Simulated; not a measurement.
**GaSb5: single-point calculation**

The run: single-point calculation of GaSb5 (6 atoms in the cell). Method and program: DFT PBE, scalar-relativistic, plane waves, PAW, no spin polarisation.

The structure was made by a generator, so it may or may not be a known phase.

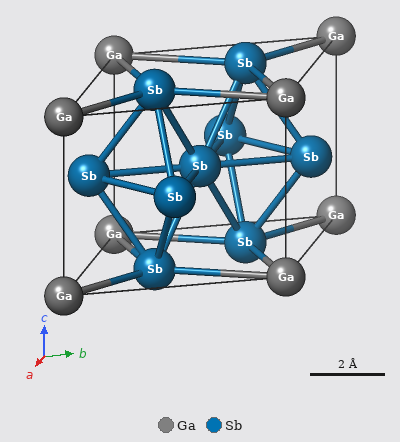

Fig. 1: The structure as given in the input (ball-and-stick view of the cell of the calculation, seen slightly off an axis). An atom can appear more than once, as a periodic image.

## Input
```yaml
crystal:
  lattice:
    - [6.37805906, 0.0, 0.0]
    - [-3.18902953, 5.52356117, 0.0]
    - [0.0, 0.0, 5.09628834]
  atoms:
    - { symbol: Ga, position: [0.0, 0.0, 0.0] }
    - { symbol: Sb, position: [0.5, 0.0, 0.5] }
    - { symbol: Sb, position: [0.5, 0.5, 0.5] }
    - { symbol: Sb, position: [0.0, 0.5, 0.5] }
    - { symbol: Sb, position: [0.33333333, 0.66666667, 0.0] }
    - { symbol: Sb, position: [0.66666667, 0.33333333, 0.0] }
basis:
  ecutwfc: 420
kpoints:
  mp_grid: { grid: [3, 3, 4] }
hamiltonian:
  xc: pbe
scf:
  occupations: { method: gaussian, width: 0.1 }
  lower_state_search: "off"
output:
  forces: true
  stress: true
  eigenvalues: true
```

Command:
```bash
dft run input.yaml --threads 1 --pin off --max-ram 2560MiB --backend cpu --events-out ev --progress --plain --runs-dir out
```

## Log
```
Engine: dft, x86_64-unknown-linux-gnu
Pseudopotentials: kind: paw
Pseudopotential: Ga, paw, valence charge 13, recommended cutoff 420 eV (normal), Ga.paw
Pseudopotential: Sb, paw, valence charge 15, recommended cutoff 420 eV (normal), Sb.paw
Functional definition: PBE
  parameter kappa = 0.804
  parameter beta = 0.06672455060314922
  exchange = pbe_x(kappa = kappa, mu = beta*pi^2/3)
  correlation = pbe_c(beta = beta)
Crystal: 6 atoms, lattice volume = 179.540 Å³
Basis set: ecut = 420 eV, 3509 PW (Γ), exchange–correlation on 90×90×72 points (8 copies of the dense FFT grid, shifted against one another)
Bands: 53, of which v1, the nominal top of the filled ones, is band 44 counted from 1 (43 counted from 0)
Symmetry: 24 space group operations
Space group: P6/mmm (ITA 191), of the structure as read, at distance tolerance 5.6e-5 Å
k-points: 9 of 36
Non-local potential: Ga, projectors of the file, l = 0: 2, l = 1: 2, l = 2: 3, l = 3: 1
Non-local potential: Sb, projectors of the file, l = 0: 2, l = 1: 2, l = 2: 2, l = 3: 2
PAW form: soft (Blöchl's): semilocal exchange-correlation on the pseudo side does not see the compensation charge
PAW one-centre angular grid: Ga, 590 points (default); XC on 64 Gauss nodes
PAW one-centre angular grid: Sb, 590 points (default); XC on 64 Gauss nodes
Initial density: superposition of atomic densities (neutral atoms: chi_scale 0, normalization atom), corrected by the library's trained network
Initial wavefunctions: pseudopotential atomic-orbital guess
Functional: x = pbe(κ = 0.804, μ = 0.2195149727645171), c = pbe(β = 0.06672455060314922)
SCF iter   1: F=—  HF=-36202.972244 eV  |F-HF|=—  |Δ(HF+E_count)|=         —  Δρ=5.23e-3  dr2=1.80e-1  ethr=1.77e-3  ⟨swp⟩=8.2  Hψ=1883  notcnv=0  defer=1
preconditioner: auto → LDOS  [insulator: Δε(μ)=0.155 eV  Ē_g=9.917 eV  σ=0.100 eV  W_gap=0.55  n_scr=44 (ndim 8)  ℏωp=17.1 eV  f_vac=0.023  D(μ)=3.61/eV (n_scr^D=20)  ε∞_Penn≈4.0  β→1.0]
SCF iter   2: F=—  HF=-36202.924229 eV  |F-HF|=—  |Δ(HF+E_count)|=   4.80e-2  Δρ=2.24e-3  dr2=1.02e-2  ethr=2.04e-4  ⟨swp⟩=2.0  Hψ=698  notcnv=0  defer=24
SCF iter   3: F=—  HF=-36202.922229 eV  |F-HF|=—  |Δ(HF+E_count)|=   2.00e-3  Δρ=9.50e-4  dr2=2.35e-3  ethr=1.16e-5  ⟨swp⟩=2.6  Hψ=817  notcnv=0  defer=24
SCF iter   4: F=—  HF=-36202.921500 eV  |F-HF|=—  |Δ(HF+E_count)|=   7.29e-4  Δρ=4.79e-4  dr2=5.14e-4  ethr=2.67e-6  ⟨swp⟩=2.0  Hψ=620  notcnv=0  defer=24
SCF iter   5: F=—  HF=-36202.921254 eV  |F-HF|=—  |Δ(HF+E_count)|=   2.46e-4  Δρ=1.16e-4  dr2=5.39e-5  ethr=5.84e-7  ⟨swp⟩=2.0  Hψ=618  notcnv=0  defer=24
SCF iter   6: F=—  HF=-36202.921234 eV  |F-HF|=—  |Δ(HF+E_count)|=   1.98e-5  Δρ=3.75e-5  dr2=4.61e-6  ethr=6.12e-8  ⟨swp⟩=2.0  Hψ=559  notcnv=0  defer=25
SCF iter   7: F=—  HF=-36202.921234 eV  |F-HF|=—  |Δ(HF+E_count)|=   3.11e-7  Δρ=9.37e-6  dr2=2.67e-7  ethr=5.24e-9  ⟨swp⟩=2.0  Hψ=620  notcnv=0  defer=25
SCF iter   8: F=-36202.921234 eV  HF=-36202.921234 eV  |F-HF|=5.41e-9  |Δ(HF+E_count)|=   1.86e-8  Δρ=2.11e-6  dr2=2.27e-8  ethr=1.14e-10  ⟨swp⟩=10.7  Hψ=1997  notcnv=0
SCF 1 converged in 8 iterations: F = -36202.921234 eV  dr2 = 2.27e-8
  greatest PAW one-centre occupation: 0.996 electrons in one spin orbital (limit 2), on the Sb atom at site 5 (counted from 0), in its partial waves of l = 2
```

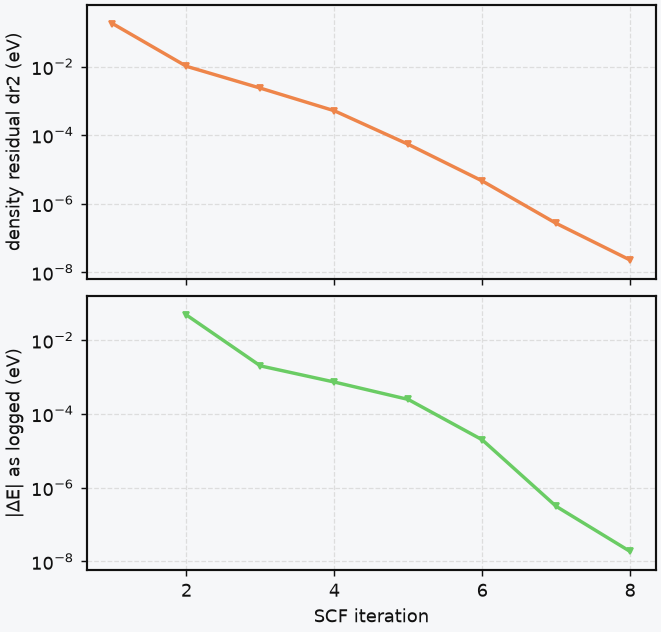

Fig. 2: Convergence of the self-consistent field: density residual dr2 and size of the energy change against the SCF iteration. The residual falls at every step.

```
SCF converged after 8 iterations
Free energy (F): -36202.921234 eV
Harris-Foulkes:  -36202.921234 eV  (|F-HF|=5.41e-9)
Internal energy: -36202.900510 eV  (E = F + TS)
E sigma→0 (E₀):  -36202.910872 eV
Entropy (-TS):   -0.020724 eV (-3.454 meV/atom)
Fermi energy:    9.246034 eV
--- Per-component energies (eV) ---
  E_band       = -939.566944
  E_kinetic    = 1147.241208
  E_local      = -10339.139478  (includes V_loc(G=0)·N_el)
  E_nonlocal   = 2228.297134
  E_hartree    = 4713.864201
  E_xc         = -761.468622
  E_vxc        = -538.610695  (∫ρ·V_xc dr)
  E_paw        = -24855.080616  (= ΣΔE_a)
  E_vpaw       = -2865.087443  (= ΣTr[D̂ρ^β])
  E_aug_tail   = -0.000120  (compensation charges beyond the density's cutoff)
  E_ewald      = -8336.614219
  E_smearing   = -0.020724  (= −TS)
  E_closure    = -0.000000  (closes the sum)
  Σ components = -36202.921234   (vs F -36202.921234, Δ=0.00e0)
--- Forces (eV/Å), atoms counted from 1 ---
  atom   1  Ga     0.00000000     0.00000000     0.00000000
  atom   2  Sb     0.00000000     0.00000000     0.00000000
  atom   3  Sb     0.00000000    -0.00000000     0.00000000
  atom   4  Sb     0.00000000    -0.00000000     0.00000000
  atom   5  Sb     0.00000000     0.00000000    -0.00000000
  atom   6  Sb    -0.00000000    -0.00000000     0.00000000
  max |Σ_I F_I| component: 1.39e-17 eV/Å
--- Stress (GPa, compression-positive) ---
        0.378832       0.000000       0.000000
       -0.000000       0.378832       0.000000
        0.000000       0.000000       6.817792
  P = ⅓ Tr σ = 2.5252 GPa (25.252 kbar)
--- Band table (eV; the first three rows and the last of 9) ---
  k-point 0: bands = ["-20.1927", "-20.1810", "-20.1810", "-20.1206", "-20.1087", "-20.1087", "-20.1055", "-20.1055", "-20.1040", "-20.0757", "-20.0739", "-20.0739", "-20.0444", "-20.0393", "-20.0393", "-19.6873", "-19.6823", "-19.6731", "-19.6731", "-19.6501", "-19.6501", "-19.6212", "-19.6212", "-19.6137", "-19.6137", "-5.9288", "-5.9171", "-5.9171", "-5.8866", "-5.8866", "-3.4115", "0.1114", "0.7272", "0.7272", "1.7986", "3.9809", "4.2990", "5.2432", "5.2432", "5.7899", "7.7712", "8.2428", "8.2428", "8.5328", "8.5328", "9.9193", "9.9193", "11.3199", "11.7251", "11.7251", "12.2767", "12.9865", "13.8402"]
  k-point 1: bands = ["-20.1906", "-20.1808", "-20.1808", "-20.1290", "-20.1072", "-20.1072", "-20.1041", "-20.1041", "-20.1032", "-20.0757", "-20.0718", "-20.0718", "-20.0444", "-20.0415", "-20.0415", "-19.6895", "-19.6732", "-19.6678", "-19.6678", "-19.6586", "-19.6586", "-19.6225", "-19.6225", "-19.6126", "-19.6126", "-5.9281", "-5.9175", "-5.9175", "-5.8865", "-5.8865", "-3.0791", "0.0964", "0.4368", "0.8993", "0.8993", "4.0157", "4.3991", "5.5446", "5.5446", "6.1136", "6.1136", "6.4151", "8.7927", "8.7927", "10.0525", "10.1802", "11.3749", "11.3749", "12.0812", "12.0812", "12.3573", "14.0777", "14.4353"]
  k-point 2: bands = ["-20.1884", "-20.1806", "-20.1806", "-20.1372", "-20.1090", "-20.1090", "-20.1023", "-20.1003", "-20.1003", "-20.0758", "-20.0686", "-20.0686", "-20.0444", "-20.0435", "-20.0435", "-19.6916", "-19.6673", "-19.6673", "-19.6644", "-19.6624", "-19.6624", "-19.6239", "-19.6239", "-19.6117", "-19.6117", "-5.9275", "-5.9178", "-5.9178", "-5.8864", "-5.8864", "-2.4479", "-1.2313", "0.9797", "1.1061", "1.1061", "2.7558", "4.5107", "5.1878", "5.1878", "6.0253", "6.0253", "7.7721", "7.7721", "9.2921", "10.0815", "10.4162", "12.4433", "12.5774", "13.0818", "13.0818", "13.1020", "13.1020", "13.5243"]
  k-point 8: bands = ["-20.1654", "-20.1452", "-20.1452", "-20.1126", "-20.1126", "-20.1095", "-20.1081", "-20.1081", "-20.0946", "-20.0836", "-20.0836", "-20.0766", "-20.0766", "-20.0742", "-20.0577", "-19.6775", "-19.6775", "-19.6659", "-19.6651", "-19.6651", "-19.6643", "-19.6285", "-19.6176", "-19.6176", "-19.6071", "-5.9269", "-5.9181", "-5.9181", "-5.8864", "-5.8864", "-1.3479", "-1.3479", "-0.3295", "-0.3295", "0.7934", "3.3101", "6.0530", "6.0530", "6.0711", "6.7963", "6.9372", "6.9372", "9.6874", "9.6874", "10.3863", "10.5124", "11.0633", "11.0633", "11.7195", "11.8323", "11.8324", "12.4200", "12.4200"]
```

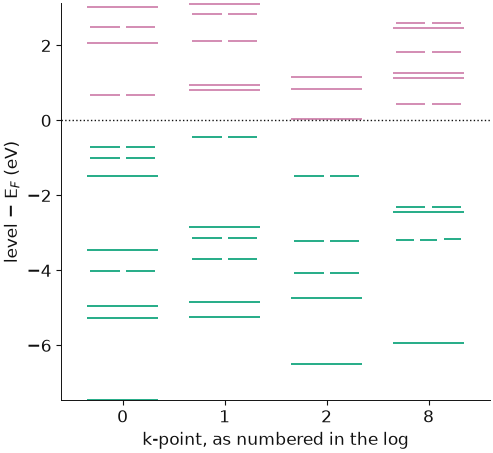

Fig. 3: Kohn–Sham levels near the Fermi level (dotted) at the few k-points that the log prints; levels within 0.02 eV of each other stand side by side. The system is metallic on the full mesh.

## Key numbers

```json
{"quantity": "outcome", "value": "converged"}
{"quantity": "space group (tolerance 0.01 Å)", "value": "P6/mmm (191)"}
{"quantity": "electrons treated", "value": "88"}
{"quantity": "free energy", "value": "−36202.9212 eV"}
{"quantity": "Fermi energy", "value": "9.246 eV"}
{"quantity": "gap on the k-point mesh", "value": "none (metallic)"}
{"quantity": "pressure", "value": "2.53 GPa"}
{"quantity": "largest force (length of the vector)", "value": "under 0.001 eV/Å"}
{"quantity": "hardware", "value": "1 thread of Intel Xeon (Granite Rapids), 192 GiB of memory available, shared host"}
{"quantity": "wall time", "value": "3.1 s"}
{"quantity": "peak memory", "value": "0.49 GiB"}
```
